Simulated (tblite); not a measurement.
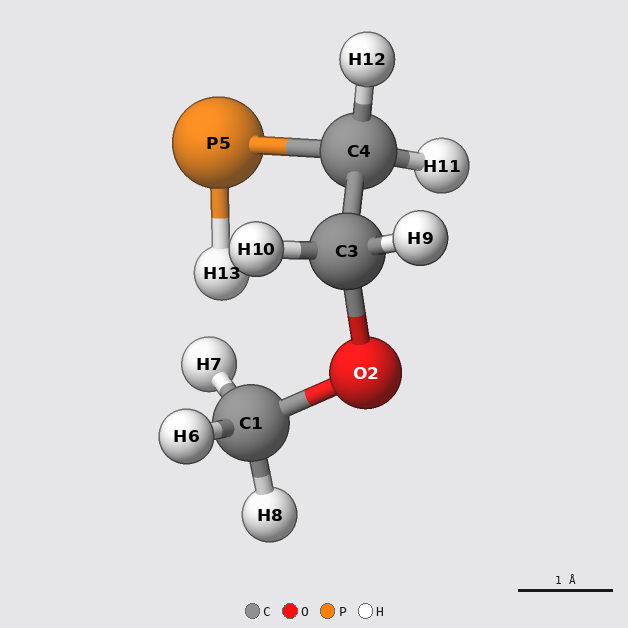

Orthographic view with a scale bar. The species has charge −1 and is a spin singlet. Geometry: a distorted geometry made from a computed force field or distance geometry start structure, not a minimum.

Give an XYZ file in the frame of the picture: x to the right, y up, z towards the viewer, origin at the mean of the atomic positions.

```xyz
13
C3H8OP
C   -0.54  -1.53  -0.14
O    0.69  -0.99   0.31
C    0.49   0.31   0.92
C    0.62   1.38  -0.15
P   -0.89   1.47  -1.28
H   -1.23  -1.68   0.70
H   -0.99  -0.90  -0.91
H   -0.34  -2.52  -0.58
H    1.28   0.45   1.67
H   -0.48   0.33   1.43
H    1.51   1.23  -0.75
H    0.71   2.37   0.36
H   -0.85   0.08  -1.58
```

The GFN2-xTB geometry optimisation behind this (13 atoms in its input) took 0.44 s (wall time) on one thread of Arm Neoverse V2, with a peak memory of 0.18 GiB. The host was shared, so the time is rough.
